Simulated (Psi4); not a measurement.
**CsF: excited-state calculation**

- system: CsF, SMILES [F][Cs]
- method: TDA (PBE)/def2-TZVPD, RKS, core potentials def2 (Psi4 1.11)

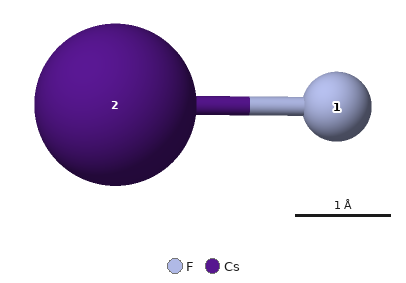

**Figure 1.** The structure (ball-and-stick view, seen on its broad side; atoms are numbered from 1 in the order of the input). Sticks mark near contacts. Bond lengths as drawn: Cs–F 2.35 Å.

## The input (calc.in)
```python
memory 1600 mb

molecule mol {
  F      0.000000     0.000000     0.000000
  Cs     0.000000     0.000000     2.345351
  symmetry c1
}

set basis def2-TZVPD
set reference rks
set puream true
set scf_type pk
set dft_radial_points 99
set dft_spherical_points 590
set save_jk true

from psi4.driver.procrouting.response.scf_response import tdscf_excitations
result, w = energy('pbe', return_wfn=True)
states = tdscf_excitations(w, states=12, tda=True)
```

Hardware: 1 thread of Intel Xeon (Sapphire Rapids), 64 GiB of memory available, shared host.

Launch command:
```bash
psi4 -i calc.in -o calc.out -n 1
```

## The program's output
```
Psi4 1.11 release

   => Loading Basis Set <=

    Name: DEF2-TZVPD
    Role: ORBITAL
    Keyword: BASIS

    !!!  WARNING: ECP capability is in beta. Please check occupations closely.  !!!

         ---------------------------------------------------------
                                   SCF
                              RKS Reference
                        1 Threads,   1525 MiB Core
         ---------------------------------------------------------

  ==> Geometry <==

    Molecular point group: c1
    Full point group: C_inf_v

    Geometry (in Angstrom), charge = 0, multiplicity = 1:

       Center              X                  Y                   Z               Mass
    ------------   -----------------  -----------------  -----------------  -----------------
         F            0.000000000000     0.000000000000    -2.052021223611    18.998403162730
         CS           0.000000000000     0.000000000000     0.293329776389   132.905451961000

  Running in c1 symmetry.

  Rotational constants: A = ************  B =      0.18437  C =      0.18437 [cm^-1]
  Rotational constants: A = ************  B =   5527.26649  C =   5527.26649 [MHz]
  Nuclear repulsion =   18.275880268782796

  Charge       = 0
  Multiplicity = 1
  Electrons    = 18
  Nalpha       = 9
  Nbeta        = 9

  ==> Algorithm <==

  SCF Algorithm Type is PK.
  DIIS enabled.
  MOM disabled.
  Fractional occupation disabled.
  Guess Type is SAD.
  Energy threshold   = 1.00e-06
  Density threshold  = 1.00e-06
  Integral threshold = 1.00e-12

  ==> Primary Basis <==

  Basis Set: DEF2-TZVPD
    Blend: DEF2-TZVPD
    Number of shells: 26
    Number of basis functions: 72
    Number of Cartesian functions: 81
    Spherical Harmonics?: true
    Max angular momentum: 3

  Core potential: DEF2-TZVPD
    Number of shells: 4
    Number of ECP primitives: 10
    Number of ECP core electrons: 46
    Max angular momentum: 3

  ==> DFT Potential <==

   => LibXC <=

    Version 7.1.2

   => Composite Functional: PBE <=

    PBE GGA Exchange-Correlation Functional

    Deriv               =              1
    GGA                 =           TRUE
    Meta                =          FALSE

    Exchange Hybrid     =          FALSE
    MP2 Hybrid          =          FALSE

   => Exchange Functionals <=

    1.0000     XC_GGA_X_PBE

   => Correlation Functionals <=

    1.0000     XC_GGA_C_PBE

   => LibXC Density Thresholds  <==

    XC_GGA_C_PBE:  1.00E-12
    XC_GGA_X_PBE:  1.00E-15

   => Molecular Quadrature <=

    Radial Scheme          =       TREUTLER
    Pruning Scheme         =           NONE
    Nuclear Scheme         =       TREUTLER

    Blocking Scheme        =         OCTREE
    BS radius alpha        =              1
    Pruning alpha          =              1
    Radial Points          =             99
    Spherical Points       =            590
    Total Points           =         111202
    Total Blocks           =            963
    Max Points             =            256
    Max Functions          =             72
    Weights Tolerance      =       1.00E-15

  ==> Integral Setup <==

  Using in-core PK algorithm.
   Calculation information:
      Number of atoms:                   2
      Number of AO shells:              26
      Number of primitives:             40
      Number of atomic orbitals:        81
      Number of basis functions:        72

      Integral cutoff                 1.00e-12
      Number of threads:                 1

  Performing in-core PK
  Using 6909012 doubles for integral storage.
  We computed 61063 shell quartets total.
  Whereas there are 61776 unique shell quartets.

  ==> DiskJK: Disk-Based J/K Matrices <==

    J tasked:                  Yes
    K tasked:                   No
    wK tasked:                  No
    Memory [MiB]:              947
    Schwarz Cutoff:          1E-12

  Cached 100.0% of DFT collocation blocks in 0.192 [GiB].

  Minimum eigenvalue in the overlap matrix is 4.4183180599E-03.
  Reciprocal condition number of the overlap matrix is 9.7814425350E-04.
    Using symmetric orthogonalization.

  ==> Pre-Iterations <==

  SCF Guess: Superposition of Atomic Densities via on-the-fly atomic UHF (no occupation information).

   -------------------------
    Irrep   Nso     Nmo
   -------------------------
     A         72      72
   -------------------------
    Total      72      72
   -------------------------

  ==> Iterations <==

                        Total Energy        Delta E     RMS |[F,P]|

   @RKS iter SAD:  -119.35502186688123   -1.19355e+02   0.00000e+00
   @RKS iter   1:  -119.82319739045667   -4.68176e-01   9.87527e-03 DIIS/ADIIS
   @RKS iter   2:  -107.62249638631452    1.22007e+01   3.19114e-02 DIIS/ADIIS
   @RKS iter   3:  -119.96864747524356   -1.23462e+01   3.64811e-03 DIIS/ADIIS
   @RKS iter   4:  -120.00979903289880   -4.11516e-02   1.11637e-03 DIIS/ADIIS
   @RKS iter   5:  -120.01145884656755   -1.65981e-03   1.21977e-03 DIIS/ADIIS
   @RKS iter   6:  -120.01426174542266   -2.80290e-03   8.55202e-05 DIIS
   @RKS iter   7:  -120.01428609969541   -2.43543e-05   1.32957e-05 DIIS
   @RKS iter   8:  -120.01428640400422   -3.04309e-07   2.54190e-06 DIIS
   @RKS iter   9:  -120.01428641527259   -1.12684e-08   4.71427e-07 DIIS
  Energy and wave function converged.

  ==> Post-Iterations <==

   Electrons on quadrature grid:
      Ntotal   =   17.9999952122 ; deviation = -4.788e-06

    Orbital Energies [Eh]
    ---------------------

    Doubly Occupied:

       1A    -24.064331     2A     -0.958787     3A     -0.863356
       4A     -0.466790     5A     -0.466790     6A     -0.452696
       7A     -0.190060     8A     -0.190060     9A     -0.181958

    Virtual:

      10A     -0.046035    11A     -0.001341    12A     -0.001341
      13A      0.002468    14A      0.016873    15A      0.016873
      16A      0.029515    17A      0.032792    18A      0.032792
      19A      0.040811    20A      0.059730    21A      0.059730
      22A      0.061316    23A      0.061319    24A      0.065132
      25A      0.088120    26A      0.088120    27A      0.111507
      28A      0.185295    29A      0.188687    30A      0.188687
      31A      0.295243    32A      0.330456    33A      0.330456
      34A      0.335299    35A      0.335300    36A      0.346346
      37A      0.435301    38A      0.466646    39A      0.466646
      40A      0.532388    41A      0.532389    42A      0.649165
      43A      0.650321    44A      0.650321    45A      0.748771
      46A      0.800890    47A      0.800890    48A      1.091959
      49A      1.127935    50A      2.300499    51A      2.300505
      52A      2.341054    53A      2.341054    54A      2.358948
      55A      3.350512    56A      3.350512    57A      3.494678
      58A      4.089248    59A      6.895450    60A      6.895450
      61A      6.897091    62A      6.897171    63A      6.902935
      64A      6.902935    65A      6.910768    66A      8.447237
      67A      8.447429    68A      8.478201    69A      8.478201
      70A      8.490937    71A     19.971851    72A     56.610830

    Final Occupation by Irrep:
              A
    DOCC [     9 ]
    NA   [     9 ]
    NB   [     9 ]

  @RKS Final Energy:  -120.01428641527259

   => Energetics <=

    Nuclear Repulsion Energy =             18.2758802687827959
    One-Electron Energy =                -211.1996620737199066
    Two-Electron Energy =                  86.5622048140668312
    DFT Exchange-Correlation Energy =     -13.6527094244023175
    Empirical Dispersion Energy =           0.0000000000000000
    VV10 Nonlocal Energy =                  0.0000000000000000
    Total Energy =                       -120.0142864152725934

Computation Completed

Properties will be evaluated at   0.000000,   0.000000,   0.000000 [a0]

Properties computed using the SCF density matrix

 Multipole Moments:

 ------------------------------------------------------------------------------------
     Multipole            Electronic (a.u.)      Nuclear  (a.u.)        Total (a.u.)
 ------------------------------------------------------------------------------------

 L = 1.  Multiply by 2.5417464519 to convert [e a0] to [Debye]
 Dipole X            :         -0.0000000            0.0000000           -0.0000000
 Dipole Y            :          0.0000000            0.0000000            0.0000000
 Dipole Z            :         32.8092499          -29.9110066            2.8982433
 Magnitude           :                                                    2.8982433

 ------------------------------------------------------------------------------------

	total time  =          3 seconds =       0.05 minutes

******************************************************************************************
**********                               WARNING                                **********
**********       The names of excited state variables changed between 1.5       **********
**********     and 1.6. For a quick solution, remove the symmetry specifier     **********
**********   from the variable name. For full details, see 'Notes on Psivars'   **********
**********                        in the documentation.                         **********
******************************************************************************************

         ---------------------------------------------------------
                         TDSCF excitation energies
         ---------------------------------------------------------

  ==> Options <==

     Residual threshold  : 1.0000e-04
     Initial guess       : denominators
     Reference           : RHF
     Solver type         : TDA (Davidson)

  ==> Requested Excitations <==

      12 singlet states with A symmetry

  ==> Seeking the lowest 12 singlet states with A symmetry

                         Generalized Davidson Solver

  ==> Options <==

    Max number of iterations        = 60
    Eigenvector tolerance           = 1.0000e-04
    Max number of expansion vectors = 2400

  => Iterations <=
                           Max[D[value]]     Max[|R|]   # vectors
  DavidsonSolver iter   1:   1.92549e-01  2.66594e-02     48
  DavidsonSolver iter   2:   9.05506e-04  5.53909e-03     59
  DavidsonSolver iter   3:   1.49908e-05  2.61080e-04     70
  DavidsonSolver iter   4:   3.41540e-08  5.44828e-05     72      Converged

******************************************************************************************
**********                               WARNING                                **********
**********  Length-gauge rotatory strengths are **NOT** gauge-origin invariant  **********
******************************************************************************************

                                    Excitation Energy         Total Energy        Oscillator Strength             Rotatory Strength
     #   Sym: GS->ES (Trans)        au              eV              au          au (length)    au (velocity)    au (length)    au (velocity)
    ---- -------------------- --------------- --------------- --------------- --------------- --------------- --------------- ---------------
     1        A->A (1 A)       0.13696         3.72681        -119.87733       0.0367          0.0181          0.0000          0.0000
     2        A->A (1 A)       0.14397         3.91754        -119.87032       0.0011          0.0007         -0.0000         -0.0000
     3        A->A (1 A)       0.14397         3.91754        -119.87032       0.0011          0.0007          0.0000          0.0000
     4        A->A (1 A)       0.17961         4.88733        -119.83468       0.0034          0.0008         -0.0000         -0.0000
     5        A->A (1 A)       0.17961         4.88733        -119.83468       0.0034          0.0008          0.0000          0.0000
     6        A->A (1 A)       0.18499         5.03371        -119.82930       0.0203          0.0044          0.0000          0.0000
     7        A->A (1 A)       0.18825         5.12265        -119.82603       0.0000          0.0000          0.0000          0.0000
     8        A->A (1 A)       0.18825         5.12268        -119.82603       0.0000          0.0000          0.0000          0.0000
     9        A->A (1 A)       0.18831         5.12413        -119.82598       0.0168          0.0066         -0.0000         -0.0000
     10       A->A (1 A)       0.18872         5.13532        -119.82557       0.0000          0.0000          0.0000          0.0000
     11       A->A (1 A)       0.19247         5.23751        -119.82181       0.0073          0.0043         -0.0000         -0.0000
     12       A->A (1 A)       0.19247         5.23751        -119.82181       0.0073          0.0043          0.0000          0.0000

Contributing excitations
Only contributions with abs(coeff) > 1.00e-01 will be printed:

Excited State    1 (1 A):   0.13696 au   332.68 nm f = 0.0367
  Sums of squares: Xssq =  1.000000e+00
      9a  ->  10a    -0.997198 (99.440%)

Excited State    2 (1 A):   0.14397 au   316.48 nm f = 0.0011
  Sums of squares: Xssq =  1.000000e+00
      7a  ->  10a    -0.921595 (84.934%)
      8a  ->  10a    -0.387794 (15.038%)

Excited State    3 (1 A):   0.14397 au   316.48 nm f = 0.0011
  Sums of squares: Xssq =  1.000000e+00
      7a  ->  10a     0.387794 (15.038%)
      8a  ->  10a    -0.921595 (84.934%)

Excited State    4 (1 A):   0.17961 au   253.69 nm f = 0.0034
  Sums of squares: Xssq =  1.000000e+00
      9a  ->  11a    -0.999646 (99.929%)

Excited State    5 (1 A):   0.17961 au   253.69 nm f = 0.0034
  Sums of squares: Xssq =  1.000000e+00
      9a  ->  12a     0.999646 (99.929%)

Excited State    6 (1 A):   0.18499 au   246.31 nm f = 0.0203
  Sums of squares: Xssq =  1.000000e+00
      7a  ->  12a    -0.114657 ( 1.315%)
      8a  ->  11a    -0.114657 ( 1.315%)
      9a  ->  13a     0.975175 (95.097%)

Excited State    7 (1 A):   0.18825 au   242.03 nm f = 0.0000
  Sums of squares: Xssq =  1.000000e+00
      7a  ->  11a    -0.679538 (46.177%)
      7a  ->  12a     0.193885 ( 3.759%)
      8a  ->  11a    -0.193885 ( 3.759%)
      8a  ->  12a    -0.679538 (46.177%)

Excited State    8 (1 A):   0.18825 au   242.03 nm f = 0.0000
  Sums of squares: Xssq =  1.000000e+00
      7a  ->  11a     0.193882 ( 3.759%)
      7a  ->  12a     0.679527 (46.176%)
      8a  ->  11a    -0.679529 (46.176%)
      8a  ->  12a     0.193882 ( 3.759%)

Excited State    9 (1 A):   0.18831 au   241.96 nm f = 0.0168
  Sums of squares: Xssq =  1.000000e+00
      7a  ->  11a     0.186129 ( 3.464%)
      7a  ->  12a    -0.670488 (44.955%)
      8a  ->  11a    -0.670487 (44.955%)
      8a  ->  12a    -0.186129 ( 3.464%)
      9a  ->  13a    -0.158723 ( 2.519%)

Excited State   10 (1 A):   0.18872 au   241.43 nm f = 0.0000
  Sums of squares: Xssq =  1.000000e+00
      7a  ->  11a     0.681341 (46.423%)
      7a  ->  12a     0.189142 ( 3.577%)
      8a  ->  11a     0.189142 ( 3.577%)
      8a  ->  12a    -0.681341 (46.423%)

Excited State   11 (1 A):   0.19247 au   236.72 nm f = 0.0073
  Sums of squares: Xssq =  1.000000e+00
      7a  ->  13a     0.957185 (91.620%)
      8a  ->  13a     0.288721 ( 8.336%)

Excited State   12 (1 A):   0.19247 au   236.72 nm f = 0.0073
  Sums of squares: Xssq =  1.000000e+00
      7a  ->  13a    -0.288721 ( 8.336%)
      8a  ->  13a     0.957185 (91.620%)

******************************************************************************************
**********                               WARNING                                **********
**********       The names of excited state variables changed between 1.5       **********
**********     and 1.6. For a quick solution, remove the symmetry specifier     **********
**********   from the variable name. For full details, see 'Notes on Psivars'   **********
**********                        in the documentation.                         **********
******************************************************************************************

    Psi4 run time: 0:00:11.72
```

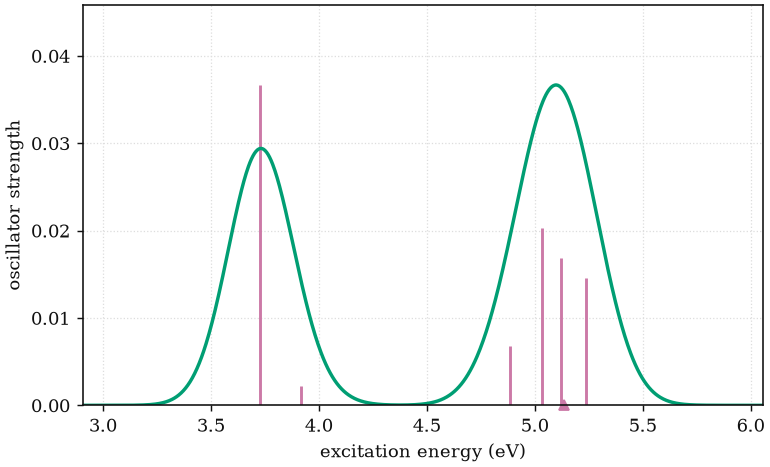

**Figure 2.** Computed excitations as sticks (degenerate states added up, dark ones marked on the axis), with a Gaussian envelope of 0.35 eV full width at half maximum, scaled to the tallest. Of the 12 states the lowest lies at 3.73 eV (f = 0.037); the strongest line is at 3.73 eV, or 333 nm (f = 0.037).

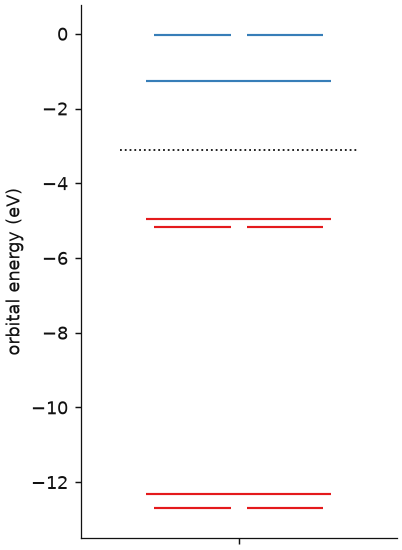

**Figure 3.** Orbital energies near the frontier; the dotted line parts filled from empty levels, and levels within 0.02 eV of each other stand side by side. Highest filled −4.95 eV, lowest empty −1.25 eV, 3.70 eV apart.

## Results in brief

- outcome: converged
- total energy: −120.014286 hartree
- basis functions: 72
- HOMO: −4.95 eV
- LUMO: −1.25 eV
- dipole moment: 7.37 D
- lowest excitation: 3.73 eV
- wall time: 13 s
- peak memory: 0.47 GiB
